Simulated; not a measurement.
## Wannier-function calculation, with input and output: ZnSnN2

ZnSnN2 (P4/mmm, 4 atoms in the cell), computed with maximally localised Wannier functions of PBE bands, plane waves, PAW, no spin polarisation.

The structure was built on a prototype by a generator; it need not be a known phase. The geometry comes from this level: r2SCAN. It belongs to a series of runs on one base structure; here: anion s p.

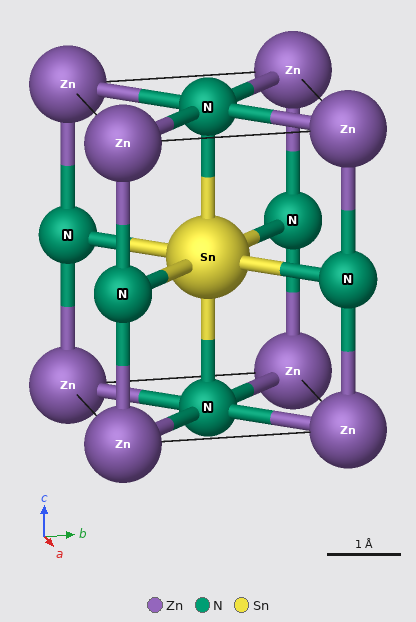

*The structure (ball-and-stick view of the cell of the calculation, seen slightly off an axis). An atom can appear more than once, as a periodic image.*

Results in brief:

| quantity | value |
| --- | --- |
| outcome | converged |
| space group (tolerance 0.01 Å) | P4/mmm (123) |
| electrons treated | 36 |
| free energy | −10109.5271 eV |
| total spread of the Wannier functions | 20.604 Å² |
| Fermi energy | 13.690 eV |
| band gap | none (metallic) |
| hardware | 4 threads of Arm Neoverse V1, 24 GiB of memory available, shared host |
| wall time | 5.8 s (CPU time 21 s) |
| peak memory | 0.55 GiB |

Input file:
```yaml
crystal:
  lattice:
    - [3.2065606148, 0.0, 0.0]
    - [0.0, 3.2065606148, 0.0]
    - [0.0, 0.0, 4.3142270821]
  atoms:
    - { symbol: Zn, position: [0.0, 0.0, 0.0] }
    - { symbol: "N", position: [0.0, 0.0, 0.5] }
    - { symbol: Sn, position: [0.5, 0.5, 0.5] }
    - { symbol: "N", position: [0.5, 0.5, 0.0] }
kpoints:
  mp_grid: { grid: [6, 6, 6] }
  band_path:
    path:
      - [[0.0, 0.0, 0.0], [7.113939661109e-51, 0.5, 3.663380857699e-34], [0.5, 0.5, 2.454262555231e-33], [0.0, 0.0, 0.0], [9.444652453994e-50, 1.065037931149e-50, 0.5], [9.444652453994e-50, 0.5, 0.5], [0.5, 0.5, 0.5], [9.444652453994e-50, 1.065037931149e-50, 0.5]]
      - [[7.113939661109e-51, 0.5, 3.663380857699e-34], [9.444652453994e-50, 0.5, 0.5]]
      - [[0.5, 0.5, 2.454262555231e-33], [0.5, 0.5, 0.5]]
    npoints: 10
hamiltonian:
  xc: pbe
scf:
  occupations: { method: fermi_dirac, width: 0.02 }
  n_extra_bands: 6
output:
  forces: false
  stress: false
  eigenvalues: true
  wannier:
    kmesh: [8, 8, 6]
    projections: [{ species: "N", l: s, shell: 2 }, { species: "N", l: p, shell: 2 }]
    minimise: true
    write_hr: true
    conv_tol: 1.0e-08
    max_iter: 3000
  write_density: true
  write_potential: true
  elf: true
  volumetric_format: npy
```

File wannier.win:
```
! dft wannier90 interface
! projections by site (counted from 0) and shell: 1 2S, 3 2S, 1 2P, 3 2P
! states of the run's bands (counted from 1): 6-7, combinations of 8-19
! their least projectability: 0.6505
num_bands = 8
num_wann  = 8
num_iter  = 2000
conv_tol = 1e-8
conv_window = 5
guiding_centres = true
write_hr = true

begin unit_cell_cart
Ang
             3.2065606148                      0.0                      0.0
                      0.0             3.2065606148                      0.0
                      0.0                      0.0             4.3142270821
end unit_cell_cart

begin atoms_frac
Zn                       0.0                      0.0                      0.0
N                        0.0                      0.0                      0.5
Sn                       0.5                      0.5                      0.5
N                        0.5                      0.5                      0.0
end atoms_frac

mp_grid = 8 8 6
```

Command:
```bash
dft run input.yaml --threads 4 --pin off --max-ram 3686MiB --backend cpu --events-out ev --progress --plain --runs-dir out
```

Output:
```
scf.n_extra_bands = 6 over 18 filled bands (N_el = 36.0): the run solves 24 bands
Engine: dft, aarch64-unknown-linux-gnu
Pseudopotentials: kind: paw
Pseudopotential: Zn, paw, valence charge 12, recommended cutoff 420 eV (normal), Zn.paw
Pseudopotential: N, paw, valence charge 5, recommended cutoff 420 eV (normal), N.paw
Pseudopotential: Sn, paw, valence charge 14, recommended cutoff 420 eV (normal), Sn.paw
Functional definition: PBE
  parameter kappa = 0.804
  parameter beta = 0.06672455060314922
  exchange = pbe_x(kappa = kappa, mu = beta*pi^2/3)
  correlation = pbe_c(beta = beta)
Crystal: 4 atoms, lattice volume = 44.359 Å³
Basis set: ecut = 420 eV, 855 PW (Γ)
Bands: 24, of which v1, the nominal top of the filled ones, is band 18 counted from 1 (17 counted from 0)
Symmetry: 16 space group operations
Space group: P4/mmm (ITA 123), of the structure as read, at distance tolerance 3.5e-5 Å
k-points: 40 of 216
Non-local potential: Zn, projectors of the file, l = 0: 2, l = 1: 2, l = 2: 3, l = 3: 1
Non-local potential: N, projectors of the file, l = 0: 2, l = 1: 2, l = 2: 1
Non-local potential: Sn, projectors of the file, l = 0: 2, l = 1: 2, l = 2: 2, l = 3: 2
PAW form: soft (Blöchl's): semilocal exchange-correlation on the pseudo side does not see the compensation charge
PAW one-centre angular grid: Zn, 590 points (default); XC on 64 Gauss nodes
PAW one-centre angular grid: N, 110 points (default); XC on 64 Gauss nodes
PAW one-centre angular grid: Sn, 590 points (default); XC on 64 Gauss nodes
Initial density: superposition of atomic densities (neutral atoms: chi_scale 0, normalization atom), corrected by the library's trained network
Initial wavefunctions: pseudopotential atomic-orbital guess
Functional: x = pbe(κ = 0.804, μ = 0.2195149727645171), c = pbe(β = 0.06672455060314922)
SCF iter   1: F=—  HF=-10109.527930 eV  |F-HF|=—  |Δ(HF+E_count)|=         —  Δρ=3.40e-3  dr2=3.63e-3  ethr=1.77e-3  ⟨swp⟩=6.0  Hψ=4694  notcnv=0
preconditioner: auto → Kerker (q_TF=auto, 2.635 Å⁻¹)  [metal: Δε(μ)=0.032 eV  Ē_g=16.950 eV  σ=0.020 eV  W_gap=0.37  n_scr=14 (ndim 8)  ℏωp=33.5 eV  f_vac=0.000  D(μ)=1.34/eV (n_scr^D=6)]
SCF iter   2: F=—  HF=-10109.527400 eV  |F-HF|=—  |Δ(HF+E_count)|=   5.30e-4  Δρ=1.91e-3  dr2=1.68e-3  ethr=1.01e-5  ⟨swp⟩=2.0  Hψ=1781  notcnv=0  defer=32
SCF iter   3: F=—  HF=-10109.527165 eV  |F-HF|=—  |Δ(HF+E_count)|=   2.35e-4  Δρ=5.69e-4  dr2=1.41e-4  ethr=4.66e-6  ⟨swp⟩=2.2  Hψ=1728  notcnv=0  defer=32
SCF iter   4: F=—  HF=-10109.527088 eV  |F-HF|=—  |Δ(HF+E_count)|=   7.70e-5  Δρ=2.23e-4  dr2=4.39e-5  ethr=3.93e-7  ⟨swp⟩=2.0  Hψ=1110  notcnv=0  defer=32
SCF iter   5: F=—  HF=-10109.527073 eV  |F-HF|=—  |Δ(HF+E_count)|=   1.41e-5  Δρ=1.66e-4  dr2=9.31e-6  ethr=1.22e-7  ⟨swp⟩=2.0  Hψ=1591  notcnv=0  defer=32
SCF iter   6: F=—  HF=-10109.527070 eV  |F-HF|=—  |Δ(HF+E_count)|=   3.74e-6  Δρ=9.50e-5  dr2=2.63e-6  ethr=2.59e-8  ⟨swp⟩=2.2  Hψ=1412  notcnv=0  defer=32
SCF iter   7: F=-10109.527068 eV  HF=-10109.527068 eV  |F-HF|=9.74e-9  |Δ(HF+E_count)|=   1.43e-6  Δρ=1.17e-5  dr2=6.09e-8  ethr=2.78e-10  ⟨swp⟩=5.3  Hψ=3749  notcnv=0
SCF 1 converged in 7 iterations: F = -10109.527068 eV  dr2 = 6.09e-8
  greatest PAW one-centre occupation: 0.994 electrons in one spin orbital (limit 2), on the Sn atom at site 2 (counted from 0), in its partial waves of l = 2
```

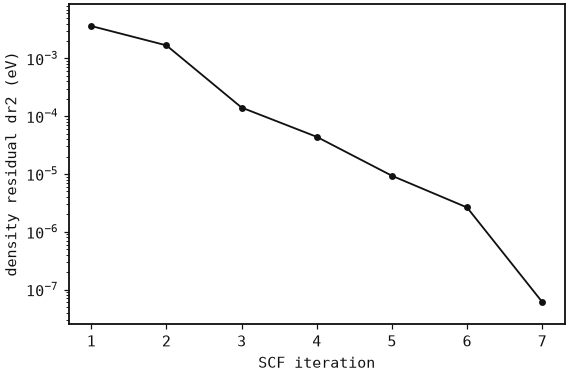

*Convergence of the self-consistent field: density residual dr2 against the SCF iteration.*

The residual falls at every step.

```
NSCF: frozen V_eff on 93 k-points
NSCF: frozen V_eff on 64 k-points
the Wannier pass solved 64 of the 384 points of its mesh, and has the states at the others by symmetry: states obtained by the crystal's operations at points that were solved too leave a residual of 2.53e-13 eV (read by the count's bands and the next), within 6.67e-6 eV
NSCF: frozen V_eff on 64 k-points
the Wannier pass solved 64 of the 384 points of its mesh, and has the states at the others by symmetry: states obtained by the crystal's operations at points that were solved too leave a residual of 4.79e-13 eV (read by the count's bands and the next), within 6.67e-6 eV
SCF converged after 7 iterations
Free energy (F): -10109.527068 eV
Harris-Foulkes:  -10109.527068 eV  (|F-HF|=9.74e-9)
Internal energy: -10109.525312 eV  (E = F + TS)
E sigma→0 (E₀):  -10109.526190 eV
Entropy (-TS):   -0.001756 eV (-0.439 meV/atom)
Fermi energy:    13.690013 eV
--- Per-component energies (eV) ---
  E_band       = 107.780689
  E_kinetic    = 580.576944
  E_local      = -2289.469344  (includes V_loc(G=0)·N_el)
  E_nonlocal   = 679.650785
  E_hartree    = 1121.930124
  E_xc         = -638.446611
  E_vxc        = -299.802375  (∫ρ·V_xc dr)
  E_paw        = -6229.130424  (= ΣΔE_a)
  E_vpaw       = -807.036164  (= ΣTr[D̂ρ^β])
  E_aug_tail   = -0.000182  (compensation charges beyond the density's cutoff)
  E_ewald      = -3334.636604
  E_smearing   = -0.001756  (= −TS)
  E_closure    = 0.000000  (closes the sum)
  Σ components = -10109.527068   (vs F -10109.527068, Δ=0.00e0)
--- Band table (eV; the first three rows and the last of 40) ---
  k-point 0: bands = ["-8.4703", "-8.4202", "-8.1547", "-8.0881", "-8.0881", "-3.5773", "0.6578", "6.6318", "7.4801", "7.7621", "7.7621", "7.8511", "8.2263", "9.5995", "9.5995", "11.9195", "11.9261", "12.6420", "12.6420", "15.5019", "20.2207", "23.3310", "25.0632", "25.0632"]
  k-point 1: bands = ["-8.4514", "-8.4200", "-8.1546", "-8.0901", "-8.0901", "-3.4194", "0.2540", "6.4933", "7.4808", "7.6840", "7.6840", "7.8508", "8.4722", "9.7966", "9.7966", "10.8798", "12.5580", "12.5580", "13.2823", "16.2047", "20.3550", "22.9535", "24.5510", "24.5510"]
  k-point 2: bands = ["-8.4196", "-8.4135", "-8.1544", "-8.0940", "-8.0940", "-2.9829", "-0.6322", "6.4915", "7.4822", "7.5544", "7.5544", "7.8502", "8.3267", "10.2114", "10.2114", "10.4888", "12.3398", "12.3398", "15.1185", "17.7152", "20.7168", "21.8755", "23.5642", "23.8513"]
  k-point 39: bands = ["-8.6202", "-8.1736", "-8.1736", "-8.1442", "-8.0565", "0.0325", "0.2870", "6.1923", "6.1923", "6.8689", "7.0508", "8.0295", "8.3812", "8.5693", "8.5693", "9.5534", "9.5534", "10.3914", "17.0941", "19.5630", "21.2246", "21.2246", "21.6451", "22.5514"]
Wannier search: line search 1 of at most 3000: gauge-dependent spread (as the search counts it) 3.0098033 Å², largest recent change 4.9e-1 Å² and fall left 1.1e-3 Å² against conv_tol 1.0e-8 Å², 0 stops escaped
```

File rho_z.tsv:
```
# z_ang	rho[e/angstrom^3]
# format = dft-planar-average/11
# lattice	3.206560615	0.000000000	0.000000000
# lattice	0.000000000	3.206560615	0.000000000
# lattice	0.000000000	0.000000000	4.314227082
# sites	4
# site	30	0.000000000	0.000000000	0.000000000
# site	7	0.000000000	0.000000000	2.157113541
# site	50	1.603280307	1.603280307	2.157113541
# site	7	1.603280307	1.603280307	0.000000000
0.000000	2.057388e0
0.143808	1.768800e0
0.287615	1.189802e0
0.431423	7.244250e-1
0.575230	4.586930e-1
0.719038	3.174802e-1
0.862845	2.427554e-1
1.006653	2.137384e-1
1.150461	2.231007e-1
1.294268	2.763354e-1
1.438076	3.944395e-1
1.581883	6.070243e-1
1.725691	9.275841e-1
1.869498	1.307139e0
2.013306	1.621631e0
2.157114	1.743513e0
2.300921	1.621631e0
2.444729	1.307139e0
2.588536	9.275841e-1
2.732344	6.070243e-1
2.876151	3.944395e-1
3.019959	2.763354e-1
3.163767	2.231007e-1
3.307574	2.137384e-1
3.451382	2.427554e-1
3.595189	3.174802e-1
3.738997	4.586930e-1
3.882804	7.244250e-1
4.026612	1.189802e0
4.170420	1.768800e0
```

File v_z.tsv:
```
# z_ang	v_es[eV]	v_tot[eV]
# format = dft-planar-average/11
# xc	pbe
# density_cutoff_ev	1680
# datasets	Zn=:simpson_from_first_knot:soft	N=:simpson_from_first_knot:soft	Sn=:simpson_from_first_knot:soft
# lattice	3.206560615	0.000000000	0.000000000
# lattice	0.000000000	3.206560615	0.000000000
# lattice	0.000000000	0.000000000	4.314227082
# sites	4
# site	30	0.000000000	0.000000000	0.000000000
# site	7	0.000000000	0.000000000	2.157113541
# site	50	1.603280307	1.603280307	2.157113541
# site	7	1.603280307	1.603280307	0.000000000
0.000000	1.012707e-1	-1.460793e1
0.143808	8.606957e-1	-1.362210e1
0.287615	2.989131e0	-1.079172e1
0.431423	5.968382e0	-6.739337e0
0.575230	9.057634e0	-2.333940e0
0.719038	1.153865e1	1.343550e0
0.862845	1.295248e1	3.487022e0
1.006653	1.320540e1	3.826617e0
1.150461	1.230702e1	2.928703e0
1.294268	1.067112e1	9.251396e-1
1.438076	8.819330e0	-2.079698e0
1.581883	7.007111e0	-5.401740e0
1.725691	5.540420e0	-8.488727e0
1.869498	4.608539e0	-1.077422e1
2.013306	4.154860e0	-1.215836e1
2.157114	4.033473e0	-1.258696e1
2.300921	4.154860e0	-1.215836e1
2.444729	4.608539e0	-1.077422e1
2.588536	5.540420e0	-8.488727e0
2.732344	7.007111e0	-5.401740e0
2.876151	8.819330e0	-2.079698e0
3.019959	1.067112e1	9.251396e-1
3.163767	1.230702e1	2.928703e0
3.307574	1.320540e1	3.826617e0
3.451382	1.295248e1	3.487022e0
3.595189	1.153865e1	1.343550e0
3.738997	9.057634e0	-2.333940e0
3.882804	5.968382e0	-6.739337e0
4.026612	2.989131e0	-1.079172e1
4.170420	8.606957e-1	-1.362210e1
```

File wannier.spreads.toml:
```
omega_i_ang2 = 18.746592731617227
omega_d_ang2 = 0.003614194086225763
omega_od_ang2 = 1.8538135487529916
omega_total_ang2 = 20.604020474456444
least_projectability = 0.6505466988954253
b_vectors_match_mmn = true
n_iter = 65
converged = true
rejected_fitted_steps = 1

[[wannier]]
r = [1.7324452515212934, 1.4740931796353198, -0.45767650855689646]
spread = 2.257041166865174

[[wannier]]
r = [1.7352561653038836, 1.4713104787861844, 0.4540761024836024]
spread = 2.257651863356272

[[wannier]]
r = [1.6278604655989313, 1.8933422393764134, 0.0014111410389287928]
spread = 2.538151122100201

[[wannier]]
r = [1.3132307278173942, 1.5787351322012215, 0.001426606223139722]
spread = 2.5381619874519172

[[wannier]]
r = [0.3399667347552194, -0.31762979215757703, 2.23189541366445]
spread = 2.5812326347560166

[[wannier]]
r = [-0.44776621489430846, -0.1265300652551814, 2.2144935382794673]
spread = 2.6318730806742003

[[wannier]]
r = [0.09931336093545158, 0.45423391273023156, 2.211900062488622]
spread = 2.640245342506348

[[wannier]]
r = [0.004049604121639527, -0.004847405088015889, 1.964751011873669]
spread = 3.1596632767447215

[[curvature_check]]
after_line_search = 10
omega_tilde_before_ang2 = 3.0061306071897134
krylov_steps = 41
lowest_ritz_value_ang2 = -2.0659686776442507
residual_ang2 = 6.736400778882997e-18
settled = true
first_negative_step = 3
curvature_along_ang2 = -1.4872050924031002
angle_rad = 0.9991609687883446
omega_tilde_after_ang2 = 1.984538413139928
outcome = "escaped"

[[curvature_check]]
after_line_search = 65
omega_tilde_before_ang2 = 1.8574277428392174
krylov_steps = 38
lowest_ritz_value_ang2 = 0.0002613588244413108
residual_ang2 = 2.5194083990859565e-12
settled = true
outcome = "no-negative-curvature"
```

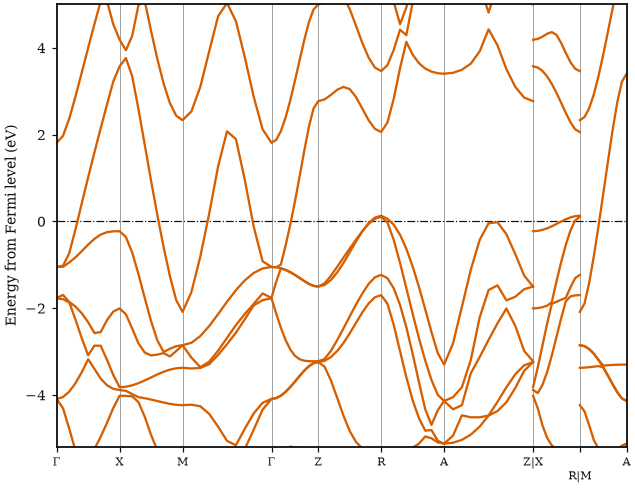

*Band structure along Γ–X–M–Γ–Z–R–A–Z|X–R|M–A, with energies from the Fermi level.*

Bands cross the Fermi level: a metal at this level of theory.

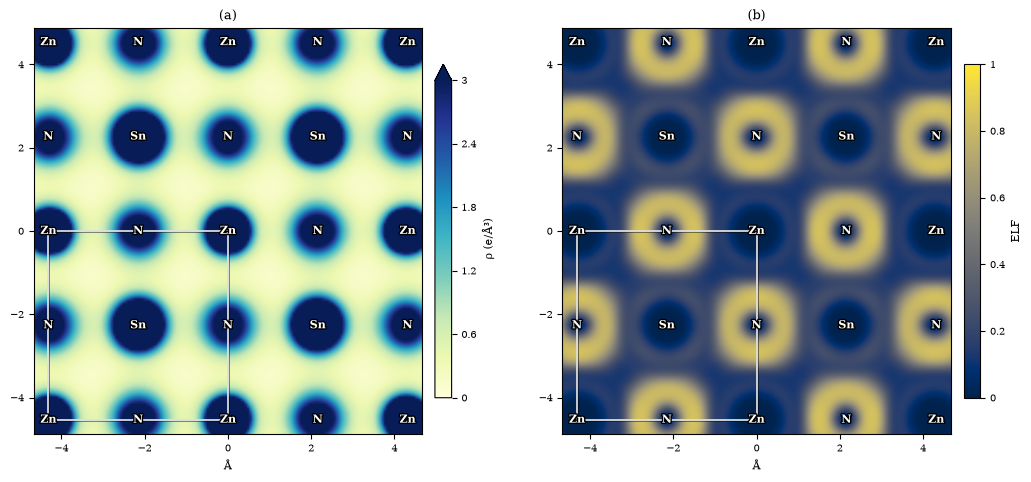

*(a) valence electron density; (b) electron localisation function on the (110) plane of the conventional cell.*

The section cuts through Zn, N and Sn sites. Zn–N (2.16 Å): the density is about 0.46 e/Å³ at the midpoint; the ELF is about 0.25 at the midpoint. Sn–N (2.16 Å): ρ is about 0.6 e/Å³ halfway; the ELF is about 0.30 at the midpoint. Zn–N (2.27 Å): ρ at the midpoint is about 0.37 e/Å³; the ELF is about 0.25 at the midpoint. Sn–N (2.27 Å): ρ at the midpoint is about 0.49 e/Å³; the ELF is about 0.30 at the midpoint. Away from the nuclei the density in this plane falls to 0.16 e/Å³ at its lowest. The fields are those of the smooth PAW valence density.

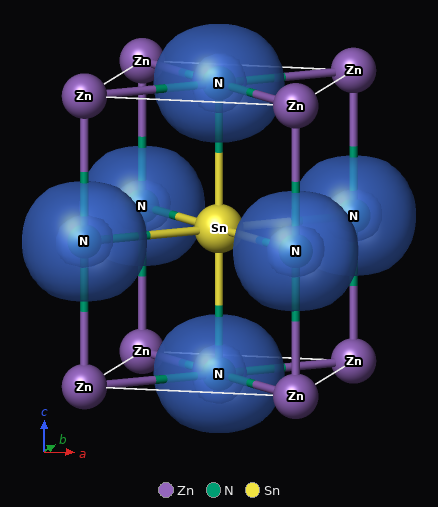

*Isosurface of the electron localisation function at 0.65 (blue), seen slightly off an axis. Core shells and regions of very low density are left out. Sticks mark near contacts. The outline is the cell set on symmetry axes.*

Values along the shortest contacts: Zn–N (2.16 Å): the ELF is about 0.25 at the midpoint. Sn–N (2.16 Å): the ELF is about 0.30 at the midpoint.
